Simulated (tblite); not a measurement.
## Run report: C₄H₇ClSi, geometry relaxation (part 1 of 2)

System: C₄H₇ClSi.
Method: GFN2-xTB geometry optimisation, gas phase (tblite 0.8.0).

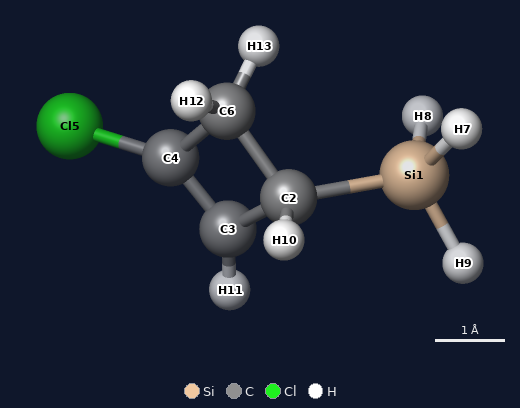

Fig. 1: The structure as given in the input (ball-and-stick view, seen at a tilt; atoms are numbered from 1 in the order of the input).

## The input
```
{"job": {"kind": "relax", "xc": "GFN2-xTB", "basis": "xTB"}, "charge": 0, "multiplicity": 1}
Si    -1.881500    -0.004000    -0.026000
C     -0.092700     0.242400     0.592400
C      0.798700     1.102700    -0.274500
C      1.693300     0.140100    -0.501200
Cl     3.216500     0.071200    -1.378800
C      0.881500    -0.911200     0.253600
H     -2.564300    -1.056900     0.764800
H     -1.903100    -0.405600    -1.448900
H     -2.659200     1.255300     0.122700
H     -0.095500     0.505800     1.669500
H      0.739800     2.149200    -0.576300
H      1.373500    -1.359200     1.131700
H      0.488700    -1.729300    -0.346800
```

The first line tells a small driver script what to run in tblite; the rest is the geometry in Å.

Launched with:
```bash
OMP_NUM_THREADS=1 python <driver script> task.json out
```

## Output
```
step      E/eV     max force
  0    -499.57501    1.079
  1    -499.62197    0.849
  2    -499.65933    0.506
  3    -499.67106    0.321
  4    -499.67718    0.161
  5    -499.68070    0.141
  6    -499.68289    0.125
  7    -499.68505    0.139
  8    -499.68698    0.114
  9    -499.68836    0.113
 10    -499.68922    0.082
 11    -499.68987    0.082
 12    -499.69049    0.067
 13    -499.69100    0.059
 14    -499.69137    0.051
 15    -499.69168    0.051
 16    -499.69199    0.059
 17    -499.69230    0.059
 18    -499.69260    0.051
 19    -499.69297    0.054
 20    -499.69343    0.074
 21    -499.69397    0.092
 22    -499.69447    0.078
 23    -499.69489    0.048
 24    -499.69525    0.049
 25    -499.69557    0.045
 26    -499.69583    0.038
 27    -499.69603    0.034
 28    -499.69621    0.038
 29    -499.69637    0.034
 30    -499.69651    0.035
 31    -499.69663    0.031
 32    -499.69676    0.037
 33    -499.69693    0.043
 34    -499.69708    0.033
 35    -499.69720    0.030
 36    -499.69727    0.025
 37    -499.69732    0.023
 38    -499.69737    0.020
 39    -499.69742    0.016
 40    -499.69746    0.015
 41    -499.69749    0.012
 42    -499.69750    0.007
```

## Trajectory as extended XYZ (Å, eV, eV/Å), 36 of the 43 frames kept, from step=0 to step=42
```
13
Properties=species:S:1:pos:R:3:forces:R:3 step=0 energy=-499.57501
Si   -1.8815   -0.0040   -0.0260   -0.4950   0.0800  -0.1330
C    -0.0927    0.2424    0.5924   -0.1830  -0.0010  -0.2580
C     0.7987    1.1027   -0.2745    0.2330   0.6450   0.0700
C     1.6933    0.1401   -0.5012   -0.3070  -0.3860   0.0540
Cl    3.2165    0.0712   -1.3788   -0.9600  -0.0640   0.4890
C     0.8815   -0.9112    0.2536    0.9750  -0.1190   0.3950
H    -2.5643   -1.0569    0.7648    0.2480   0.2080  -0.1120
H    -1.9031   -0.4056   -1.4489    0.1090   0.0850   0.2790
H    -2.6592    1.2553    0.1227    0.2920  -0.2970  -0.0080
H    -0.0955    0.5058    1.6695    0.1630  -0.0210  -0.5870
H     0.7398    2.1492   -0.5763    0.0020  -0.4750   0.2210
H     1.3735   -1.3592    1.1317   -0.0280   0.1910  -0.2810
H     0.4887   -1.7293   -0.3468   -0.0480   0.1550  -0.1280
13
Properties=species:S:1:pos:R:3:forces:R:3 step=1 energy=-499.62197
Si   -1.8886   -0.0029   -0.0279   -0.2500   0.0280  -0.0850
C    -0.0953    0.2424    0.5887    0.0100  -0.0400  -0.3380
C     0.8021    1.1120   -0.2735    0.2770  -0.2660   0.2110
C     1.6889    0.1346   -0.5004   -0.4000   0.0600   0.1010
Cl    3.2028    0.0702   -1.3718   -0.7540  -0.0900   0.3790
C     0.8954   -0.9129    0.2593    0.2710   0.0310  -0.0650
H    -2.5607   -1.0539    0.7632    0.1900   0.1430  -0.0650
H    -1.9016   -0.4043   -1.4449    0.0920   0.0600   0.1820
H    -2.6550    1.2510    0.1226    0.2000  -0.1660   0.0040
H    -0.0932    0.5055    1.6611    0.1210   0.0100  -0.4510
H     0.7398    2.1424   -0.5731   -0.0050  -0.0370   0.0800
H     1.3731   -1.3565    1.1277    0.1840   0.0270   0.0560
H     0.4880   -1.7271   -0.3486    0.0620   0.2380  -0.0100
13
Properties=species:S:1:pos:R:3:forces:R:3 step=2 energy=-499.65933
Si   -1.8996   -0.0014   -0.0313    0.1610  -0.0400  -0.0070
C    -0.0968    0.2414    0.5777    0.0100  -0.1490  -0.2110
C     0.8113    1.1115   -0.2675   -0.3220   0.0870   0.2400
C     1.6759    0.1324   -0.4974    0.2180  -0.1370  -0.0500
Cl    3.1745    0.0674   -1.3575   -0.3500  -0.1090   0.1560
C     0.9116   -0.9133    0.2614   -0.4460   0.0030  -0.2400
H    -2.5536   -1.0483    0.7605    0.0920   0.0170   0.0280
H    -1.8982   -0.4020   -1.4377    0.0620   0.0100  -0.0060
H    -2.6471    1.2440    0.1226    0.0400   0.0720   0.0280
H    -0.0886    0.5056    1.6441    0.0540   0.0370  -0.2580
H     0.7397    2.1369   -0.5690    0.0240   0.0820   0.0330
H     1.3775   -1.3539    1.1265    0.3150  -0.0690   0.2550
H     0.4891   -1.7196   -0.3501    0.1430   0.1950   0.0320
13
Properties=species:S:1:pos:R:3:forces:R:3 step=4 energy=-499.67718
Si   -1.8985   -0.0020   -0.0331    0.1130  -0.0080  -0.0040
C    -0.0992    0.2356    0.5666   -0.0770  -0.0670   0.0190
C     0.8075    1.1125   -0.2587   -0.1050   0.0060  -0.0290
C     1.6725    0.1305   -0.4959   -0.1080   0.0660   0.1000
Cl    3.1513    0.0614   -1.3468    0.0420  -0.1180  -0.0550
C     0.9068   -0.9143    0.2598   -0.1070  -0.0050   0.1070
H    -2.5468   -1.0455    0.7607    0.0540  -0.0340   0.0600
H    -1.8943   -0.4008   -1.4354    0.0460  -0.0140  -0.0910
H    -2.6420    1.2439    0.1238    0.0260   0.0910   0.0260
H    -0.0847    0.5067    1.6268   -0.0130   0.0240  -0.0750
H     0.7403    2.1373   -0.5653    0.0050   0.0690   0.0610
H     1.3890   -1.3534    1.1314    0.0910   0.0560  -0.0280
H     0.4936   -1.7116   -0.3517    0.0340  -0.0650  -0.0910
13
Properties=species:S:1:pos:R:3:forces:R:3 step=5 energy=-499.68070
Si   -1.8949   -0.0024   -0.0335   -0.0350   0.0060  -0.0350
C    -0.1016    0.2325    0.5646   -0.0600   0.0070   0.0600
C     0.8039    1.1126   -0.2573   -0.0940   0.0780  -0.0710
C     1.6693    0.1320   -0.4932   -0.0670  -0.0140   0.0790
Cl    3.1474    0.0572   -1.3459    0.0390  -0.1050  -0.0480
C     0.9024   -0.9147    0.2620    0.0480  -0.0260   0.0700
H    -2.5441   -1.0458    0.7623    0.0620  -0.0180   0.0430
H    -1.8923   -0.4009   -1.4373    0.0440  -0.0080  -0.0660
H    -2.6404    1.2464    0.1247    0.0590   0.0350   0.0170
H    -0.0842    0.5076    1.6212   -0.0340   0.0290   0.0150
H     0.7406    2.1393   -0.5631   -0.0090   0.0220   0.0770
H     1.3939   -1.3519    1.1320    0.0210   0.0710  -0.0720
H     0.4956   -1.7114   -0.3542    0.0250  -0.0770  -0.0680
13
Properties=species:S:1:pos:R:3:forces:R:3 step=6 energy=-499.68289
Si   -1.8935   -0.0026   -0.0345   -0.1130   0.0030  -0.0530
C    -0.1041    0.2307    0.5641   -0.0330   0.0380   0.0530
C     0.8000    1.1133   -0.2574   -0.0640   0.0630  -0.0700
C     1.6660    0.1330   -0.4901   -0.0100  -0.0360   0.0250
Cl    3.1450    0.0524   -1.3459    0.0020  -0.0900  -0.0230
C     0.9000   -0.9155    0.2640    0.0860  -0.0180  -0.0050
H    -2.5410   -1.0462    0.7640    0.0620  -0.0060   0.0280
H    -1.8901   -0.4011   -1.4396    0.0400  -0.0010  -0.0420
H    -2.6381    1.2486    0.1256    0.0720   0.0050   0.0090
H    -0.0845    0.5088    1.6177   -0.0470   0.0340   0.0830
H     0.7406    2.1414   -0.5602   -0.0210   0.0080   0.0760
H     1.3979   -1.3499    1.1315   -0.0070   0.0550  -0.0590
H     0.4975   -1.7123   -0.3569    0.0310  -0.0570  -0.0250
13
Properties=species:S:1:pos:R:3:forces:R:3 step=7 energy=-499.68505
Si   -1.8942   -0.0029   -0.0366   -0.1280  -0.0070  -0.0540
C    -0.1071    0.2296    0.5643   -0.0060   0.0450   0.0300
C     0.7950    1.1142   -0.2586   -0.0150   0.0120  -0.0420
C     1.6625    0.1338   -0.4867    0.0380  -0.0230  -0.0440
Cl    3.1423    0.0458   -1.3462   -0.0390  -0.0700   0.0050
C     0.8986   -0.9165    0.2654    0.0660   0.0110  -0.0720
H    -2.5366   -1.0468    0.7664    0.0530   0.0000   0.0130
H    -1.8871   -0.4012   -1.4427    0.0320   0.0050  -0.0190
H    -2.6344    1.2510    0.1268    0.0680  -0.0070   0.0020
H    -0.0857    0.5107    1.6159   -0.0560   0.0310   0.1180
H     0.7401    2.1440   -0.5560   -0.0330   0.0010   0.0660
H     1.4019   -1.3469    1.1301   -0.0200   0.0270  -0.0260
H     0.5003   -1.7141   -0.3598    0.0390  -0.0250   0.0240
13
Properties=species:S:1:pos:R:3:forces:R:3 step=8 energy=-499.68698
Si   -1.8968   -0.0034   -0.0395   -0.0740  -0.0180  -0.0350
C    -0.1101    0.2292    0.5651    0.0150   0.0340   0.0040
C     0.7901    1.1147   -0.2606    0.0290  -0.0310   0.0020
C     1.6598    0.1346   -0.4844    0.0520   0.0010  -0.1000
Cl    3.1392    0.0380   -1.3465   -0.0590  -0.0490   0.0170
C     0.8981   -0.9170    0.2655    0.0190   0.0400  -0.0920
H    -2.5315   -1.0475    0.7689    0.0350  -0.0020   0.0030
H    -1.8836   -0.4013   -1.4462    0.0200   0.0090  -0.0050
H    -2.6297    1.2533    0.1279    0.0470  -0.0020  -0.0050
H    -0.0880    0.5130    1.6165   -0.0580   0.0150   0.0970
H     0.7390    2.1467   -0.5506   -0.0410  -0.0040   0.0510
H     1.4055   -1.3435    1.1284   -0.0250   0.0020   0.0040
H     0.5037   -1.7164   -0.3622    0.0410   0.0050   0.0600
13
Properties=species:S:1:pos:R:3:forces:R:3 step=10 energy=-499.68922
Si   -1.9016   -0.0047   -0.0440    0.0630  -0.0100   0.0110
C    -0.1130    0.2302    0.5666    0.0240   0.0030  -0.0120
C     0.7862    1.1145   -0.2625    0.0410  -0.0110   0.0550
C     1.6580    0.1359   -0.4865   -0.0150   0.0110  -0.0800
Cl    3.1340    0.0266   -1.3470   -0.0130  -0.0240  -0.0190
C     0.8985   -0.9155    0.2628   -0.0240   0.0360  -0.0090
H    -2.5243   -1.0487    0.7721    0.0040  -0.0120  -0.0060
H    -1.8788   -0.4011   -1.4508    0.0020   0.0070  -0.0010
H    -2.6224    1.2563    0.1288    0.0090   0.0110  -0.0130
H    -0.0937    0.5161    1.6210   -0.0450  -0.0230  -0.0140
H     0.7356    2.1493   -0.5419   -0.0360  -0.0040   0.0250
H     1.4078   -1.3393    1.1260   -0.0230   0.0030   0.0100
H     0.5093   -1.7192   -0.3622    0.0130   0.0140   0.0530
13
Properties=species:S:1:pos:R:3:forces:R:3 step=11 energy=-499.68987
Si   -1.9018   -0.0053   -0.0450    0.0800   0.0010   0.0190
C    -0.1130    0.2308    0.5669    0.0170  -0.0040  -0.0060
C     0.7865    1.1145   -0.2618    0.0260   0.0210   0.0510
C     1.6574    0.1362   -0.4896   -0.0420   0.0000  -0.0360
Cl    3.1324    0.0230   -1.3477    0.0140  -0.0180  -0.0420
C     0.8985   -0.9141    0.2616   -0.0150   0.0120   0.0300
H    -2.5222   -1.0493    0.7727    0.0000  -0.0110  -0.0090
H    -1.8775   -0.4008   -1.4520   -0.0010   0.0050  -0.0010
H    -2.6201    1.2572    0.1286    0.0050   0.0040  -0.0150
H    -0.0966    0.5163    1.6224   -0.0340  -0.0310  -0.0440
H     0.7336    2.1496   -0.5389   -0.0270   0.0050   0.0170
H     1.4074   -1.3380    1.1255   -0.0150   0.0150   0.0060
H     0.5111   -1.7197   -0.3605   -0.0070   0.0010   0.0310
13
Properties=species:S:1:pos:R:3:forces:R:3 step=12 energy=-499.69049
Si   -1.9005   -0.0059   -0.0457    0.0640   0.0110   0.0160
C    -0.1127    0.2314    0.5670    0.0080  -0.0070   0.0010
C     0.7871    1.1150   -0.2600    0.0100   0.0430   0.0330
C     1.6562    0.1364   -0.4933   -0.0460  -0.0110   0.0090
Cl    3.1309    0.0192   -1.3491    0.0250  -0.0110  -0.0570
C     0.8983   -0.9125    0.2610    0.0010  -0.0140   0.0470
H    -2.5202   -1.0500    0.7731    0.0020  -0.0050  -0.0160
H    -1.8763   -0.4004   -1.4531   -0.0020   0.0040   0.0030
H    -2.6177    1.2581    0.1282    0.0080  -0.0080  -0.0160
H    -0.1001    0.5158    1.6230   -0.0210  -0.0320  -0.0470
H     0.7311    2.1500   -0.5356   -0.0170   0.0170   0.0100
H     1.4067   -1.3366    1.1251   -0.0030   0.0260   0.0070
H     0.5127   -1.7201   -0.3583   -0.0290  -0.0140   0.0090
13
Properties=species:S:1:pos:R:3:forces:R:3 step=13 energy=-499.69100
Si   -1.8983   -0.0062   -0.0461    0.0260   0.0130   0.0040
C    -0.1122    0.2317    0.5669    0.0020  -0.0050   0.0060
C     0.7878    1.1160   -0.2577    0.0020   0.0430   0.0110
C     1.6544    0.1364   -0.4964   -0.0240  -0.0140   0.0370
Cl    3.1297    0.0155   -1.3513    0.0120  -0.0030  -0.0580
C     0.8980   -0.9113    0.2610    0.0120  -0.0300   0.0370
H    -2.5183   -1.0508    0.7731    0.0060   0.0040  -0.0220
H    -1.8751   -0.4000   -1.4540   -0.0010   0.0040   0.0080
H    -2.6153    1.2587    0.1274    0.0110  -0.0190  -0.0160
H    -0.1036    0.5149    1.6226   -0.0080  -0.0260  -0.0230
H     0.7286    2.1509   -0.5323   -0.0060   0.0260   0.0060
H     1.4063   -1.3347    1.1252    0.0110   0.0310   0.0140
H     0.5136   -1.7206   -0.3561   -0.0440  -0.0240  -0.0030
13
Properties=species:S:1:pos:R:3:forces:R:3 step=14 energy=-499.69137
Si   -1.8962   -0.0062   -0.0464   -0.0080   0.0080  -0.0090
C    -0.1119    0.2318    0.5669    0.0000  -0.0020   0.0060
C     0.7884    1.1173   -0.2558    0.0000   0.0230  -0.0050
C     1.6526    0.1363   -0.4980    0.0070  -0.0080   0.0400
Cl    3.1287    0.0125   -1.3539   -0.0120   0.0040  -0.0470
C     0.8977   -0.9110    0.2615    0.0130  -0.0280   0.0120
H    -2.5166   -1.0512    0.7727    0.0090   0.0090  -0.0260
H    -1.8743   -0.3996   -1.4545    0.0000   0.0030   0.0090
H    -2.6133    1.2589    0.1266    0.0110  -0.0210  -0.0150
H    -0.1063    0.5138    1.6219    0.0000  -0.0180   0.0090
H     0.7266    2.1522   -0.5298    0.0040   0.0260   0.0050
H     1.4065   -1.3329    1.1256    0.0200   0.0270   0.0220
H     0.5136   -1.7214   -0.3545   -0.0450  -0.0230  -0.0010
13
Properties=species:S:1:pos:R:3:forces:R:3 step=16 energy=-499.69199
Si   -1.8934   -0.0061   -0.0475   -0.0260  -0.0060  -0.0200
C    -0.1113    0.2317    0.5670    0.0020   0.0030   0.0060
C     0.7893    1.1198   -0.2531    0.0020  -0.0280  -0.0110
C     1.6507    0.1361   -0.4984    0.0400   0.0100   0.0110
Cl    3.1258    0.0084   -1.3605   -0.0540   0.0140  -0.0200
C     0.8975   -0.9118    0.2625   -0.0020   0.0040  -0.0220
H    -2.5134   -1.0514    0.7706    0.0040   0.0040  -0.0200
H    -1.8728   -0.3989   -1.4549    0.0030  -0.0020  -0.0060
H    -2.6096    1.2581    0.1245   -0.0020   0.0000  -0.0100
H    -0.1104    0.5111    1.6216    0.0120  -0.0040   0.0440
H     0.7240    2.1555   -0.5255    0.0210  -0.0040   0.0080
H     1.4081   -1.3285    1.1278    0.0190   0.0100   0.0180
H     0.5111   -1.7236   -0.3518   -0.0190  -0.0010   0.0230
13
Properties=species:S:1:pos:R:3:forces:R:3 step=17 energy=-499.69230
Si   -1.8926   -0.0061   -0.0486   -0.0120  -0.0070  -0.0170
C    -0.1109    0.2318    0.5674    0.0010   0.0020   0.0100
C     0.7899    1.1206   -0.2521   -0.0020  -0.0380  -0.0030
C     1.6507    0.1362   -0.4980    0.0280   0.0120  -0.0040
Cl    3.1232    0.0068   -1.3648   -0.0550   0.0160  -0.0150
C     0.8977   -0.9122    0.2628   -0.0070   0.0200  -0.0160
H    -2.5118   -1.0514    0.7688   -0.0030  -0.0050  -0.0120
H    -1.8721   -0.3985   -1.4552    0.0040  -0.0060  -0.0210
H    -2.6079    1.2576    0.1231   -0.0130   0.0150  -0.0070
H    -0.1121    0.5095    1.6227    0.0170   0.0000   0.0370
H     0.7233    2.1571   -0.5232    0.0300  -0.0230   0.0110
H     1.4093   -1.3259    1.1293    0.0110   0.0020   0.0040
H     0.5090   -1.7250   -0.3499    0.0010   0.0130   0.0330
13
Properties=species:S:1:pos:R:3:forces:R:3 step=18 energy=-499.69260
Si   -1.8920   -0.0061   -0.0499    0.0070  -0.0030  -0.0100
C    -0.1105    0.2320    0.5681   -0.0020   0.0000   0.0160
C     0.7905    1.1209   -0.2512   -0.0080  -0.0330   0.0090
C     1.6512    0.1364   -0.4977    0.0000   0.0060  -0.0130
Cl    3.1197    0.0056   -1.3695   -0.0420   0.0160  -0.0170
C     0.8979   -0.9124    0.2630   -0.0080   0.0270   0.0030
H    -2.5103   -1.0515    0.7668   -0.0100  -0.0140  -0.0040
H    -1.8714   -0.3983   -1.4560    0.0060  -0.0090  -0.0320
H    -2.6065    1.2573    0.1214   -0.0200   0.0240  -0.0050
H    -0.1135    0.5078    1.6244    0.0200   0.0020   0.0190
H     0.7232    2.1581   -0.5207    0.0350  -0.0360   0.0110
H     1.4106   -1.3232    1.1308    0.0020  -0.0030  -0.0120
H     0.5068   -1.7262   -0.3473    0.0190   0.0220   0.0360
13
Properties=species:S:1:pos:R:3:forces:R:3 step=19 energy=-499.69297
Si   -1.8913   -0.0061   -0.0517    0.0210   0.0050  -0.0030
C    -0.1101    0.2322    0.5693   -0.0060  -0.0020   0.0220
C     0.7910    1.1208   -0.2499   -0.0140  -0.0140   0.0210
C     1.6516    0.1366   -0.4975   -0.0350  -0.0060  -0.0180
Cl    3.1150    0.0045   -1.3754   -0.0180   0.0150  -0.0240
C     0.8981   -0.9120    0.2633   -0.0050   0.0230   0.0300
H    -2.5088   -1.0519    0.7643   -0.0160  -0.0190   0.0000
H    -1.8704   -0.3983   -1.4575    0.0080  -0.0100  -0.0370
H    -2.6051    1.2575    0.1194   -0.0230   0.0260  -0.0050
H    -0.1147    0.5058    1.6268    0.0210   0.0050  -0.0030
H     0.7237    2.1586   -0.5176    0.0380  -0.0380   0.0090
H     1.4120   -1.3200    1.1322   -0.0040  -0.0090  -0.0230
H     0.5047   -1.7272   -0.3436    0.0320   0.0240   0.0310
13
Properties=species:S:1:pos:R:3:forces:R:3 step=20 energy=-499.69343
Si   -1.8900   -0.0061   -0.0541    0.0250   0.0120   0.0030
C    -0.1097    0.2325    0.5713   -0.0100  -0.0040   0.0280
C     0.7913    1.1204   -0.2479   -0.0180   0.0120   0.0290
C     1.6515    0.1367   -0.4977   -0.0680  -0.0210  -0.0200
Cl    3.1083    0.0033   -1.3836    0.0090   0.0130  -0.0320
C     0.8982   -0.9112    0.2644    0.0000   0.0090   0.0530
H    -2.5070   -1.0528    0.7611   -0.0180  -0.0190   0.0000
H    -1.8689   -0.3984   -1.4601    0.0120  -0.0070  -0.0310
H    -2.6038    1.2581    0.1167   -0.0200   0.0170  -0.0060
H    -0.1160    0.5034    1.6299    0.0200   0.0110  -0.0200
H     0.7252    2.1586   -0.5133    0.0350  -0.0250   0.0040
H     1.4140   -1.3161    1.1337   -0.0050  -0.0150  -0.0240
H     0.5025   -1.7280   -0.3382    0.0390   0.0170   0.0160
13
Properties=species:S:1:pos:R:3:forces:R:3 step=22 energy=-499.69447
Si   -1.8860   -0.0055   -0.0600   -0.0040   0.0100   0.0060
C    -0.1096    0.2327    0.5773   -0.0110  -0.0010   0.0230
C     0.7909    1.1201   -0.2411   -0.0050   0.0360   0.0200
C     1.6474    0.1359   -0.4996   -0.0680  -0.0290  -0.0260
Cl    3.0916    0.0007   -1.4048    0.0180   0.0100  -0.0240
C     0.8980   -0.9090    0.2692    0.0050  -0.0260   0.0420
H    -2.5033   -1.0557    0.7532   -0.0140   0.0020  -0.0150
H    -1.8642   -0.3988   -1.4679    0.0210   0.0080   0.0090
H    -2.6011    1.2603    0.1097   -0.0030  -0.0160  -0.0110
H    -0.1179    0.4988    1.6364    0.0050   0.0310  -0.0050
H     0.7305    2.1582   -0.5025    0.0150   0.0260  -0.0100
H     1.4193   -1.3079    1.1368    0.0100  -0.0300   0.0090
H     0.5000   -1.7292   -0.3245    0.0300  -0.0220  -0.0190
```

Timing: the GFN2-xTB geometry optimisation behind this (13 atoms in its input) took 0.39 s on one thread of Arm Neoverse N1, with a peak memory of 0.18 GiB. The host was shared with other jobs.
